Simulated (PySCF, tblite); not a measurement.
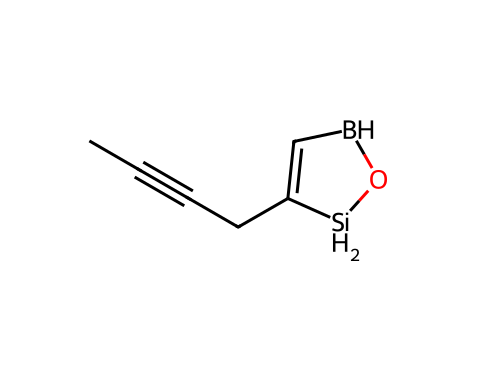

2D structure.

Write the SMILES.

CC#CCC1=CBO[SiH2]1

What is the molecular formula?

C6H9BOSi.

An optimisation with GFN2-xTB gave a structure of which point group?

C1. Other conformers may differ.

More results for the same structure follow; atom numbers are the same in all pictures, views and colours differ. The geometry was computed by an optimisation with GFN2-xTB. A GFN2-xTB frequency run at this geometry shows a minimum.

### Shape

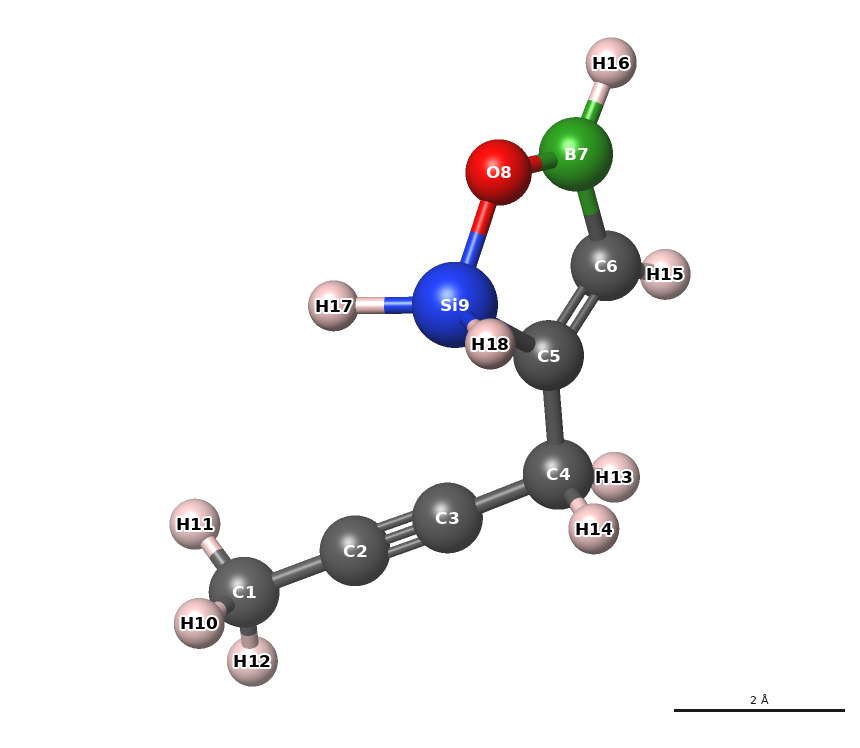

Atoms carry their numbers in the input. A GFN2-xTB frequency run at this geometry shows a minimum.

Estimate the angles C2–C1–H10, C2–C3–C4, C3–C4–C5, C3–C4–H14, C4–C5–C6, C5–C4–H13, C5–C4–H14, C5–C6–B7, C5–Si9–H18, C6–B7–H16, B7–C6–H15, O8–B7–H16.

```
     angle  degrees
 C2–C1–H10    110.1
  C2–C3–C4    178.1
  C3–C4–C5    110.6
 C3–C4–H14    108.5
  C4–C5–C6    125.0
 C5–C4–H13    110.6
 C5–C4–H14    109.3
  C5–C6–B7    112.0
C5–Si9–H18    114.2
 C6–B7–H16    128.3
 B7–C6–H15    126.6
 O8–B7–H16    119.8
```

### NMR shielding

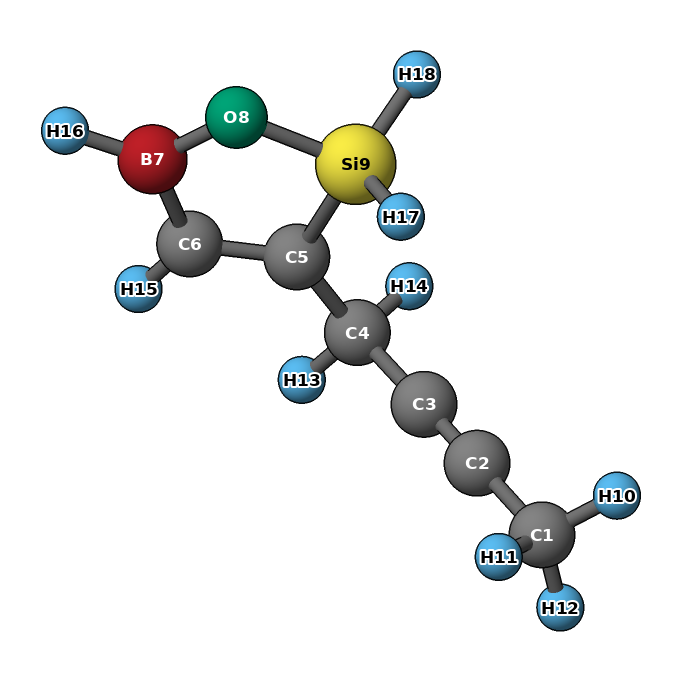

A GFN2-xTB frequency run at this geometry shows a minimum. Properties computed with GIAO PBE0/pcSseg-1 NMR shielding, non-relativistic, gas phase (PySCF 2.14.0). Principal shieldings σ11 ≤ σ22 ≤ σ33, span Ω = σ33 − σ11, skew κ = 3(σiso − σ22)/Ω.

Give the shielding tensors of the Si atoms.

```tsv
atom	σ11	σ22	σ33	σiso	Ω	κ
Si9	292.7	342.9	430.2	355.3	137.5	0.27
```

Shieldings and span in ppm.

### Electronic properties

A GFN2-xTB frequency run at this geometry shows a minimum. Method: PBE0/pcSseg-1, gas phase (PySCF 2.14.0).

Computed properties:

- dipole moment: 2.53 D
- HOMO energy (Kohn–Sham orbital): −7.44 eV
- LUMO energy (Kohn–Sham orbital): −1.41 eV
- HOMO–LUMO gap: 6.03 eV

### Ring current

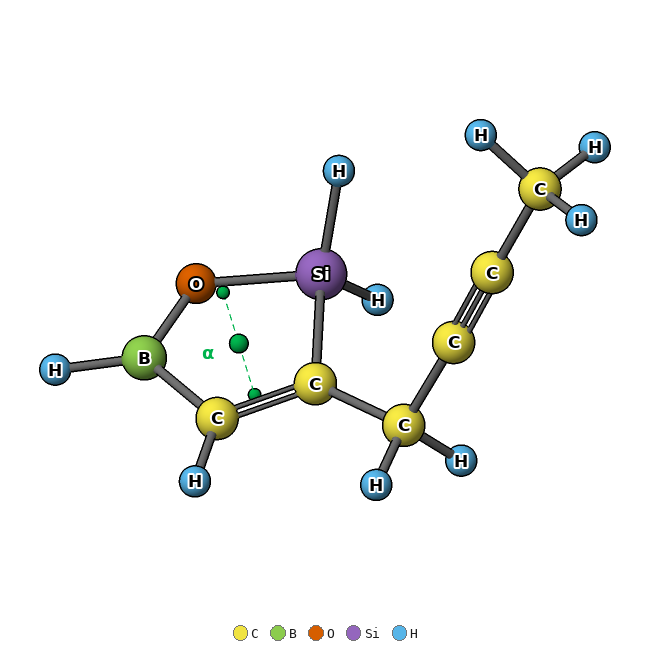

The small points mark where nucleus-independent chemical shifts (NICS) were computed: at the centre of each lettered ring and 1 Å above and below it. A GFN2-xTB frequency run at this geometry shows a minimum. Level of theory: GIAO PBE0/pcSseg-1 NMR shielding, non-relativistic, gas phase (PySCF 2.14.0).

Give NICS(0), NICS(1) and the out-of-plane component NICS(1)zz for each ring (means of the two sides).

| ring | members | NICS(0) | NICS(1) | NICS(1)zz |
| --- | --- | --- | --- | --- |
| α | C2BOSi | −1.1 | −3.0 | −2.1 |

Values in ppm.

What do the values say about the ring currents?

Ring α: weak, as in a non-aromatic ring. NICS is one index among several.

### Charges

The questions are on IAO charges. A GFN2-xTB frequency run at this geometry shows a minimum. Method: PBE0/pcSseg-1, gas phase (PySCF 2.14.0).

Which atom carries the highest charge (most positive or least negative)?

Si9 (0.99 e).

And the lowest?

O8 (−0.63 e).

Give the IAO charges atom by atom.

```json
{"atom": "C1", "value (e)": "−0.44"}
{"atom": "C2", "value (e)": "−0.05"}
{"atom": "C3", "value (e)": "−0.08"}
{"atom": "C4", "value (e)": "−0.27"}
{"atom": "C5", "value (e)": "−0.21"}
{"atom": "C6", "value (e)": "−0.30"}
{"atom": "B7", "value (e)": "0.24"}
{"atom": "O8", "value (e)": "−0.63"}
{"atom": "Si9", "value (e)": "0.99"}
{"atom": "H10", "value (e)": "0.17"}
{"atom": "H11", "value (e)": "0.17"}
{"atom": "H12", "value (e)": "0.17"}
{"atom": "H13", "value (e)": "0.16"}
{"atom": "H14", "value (e)": "0.17"}
{"atom": "H15", "value (e)": "0.15"}
{"atom": "H16", "value (e)": "0.00"}
{"atom": "H17", "value (e)": "−0.12"}
{"atom": "H18", "value (e)": "−0.13"}
```

The geometry is semi-empirical. Around B, Si such bond lengths and angles can be off by a tenth of an ångström or more and by several degrees, and values that hang on the shape move with them.

Wall time with 18 atoms in the input: PBE0/pcSseg-1 NMR shielding in PySCF, 33 s, on one thread of Arm Neoverse V1. The hosts were shared, so the times are rough.
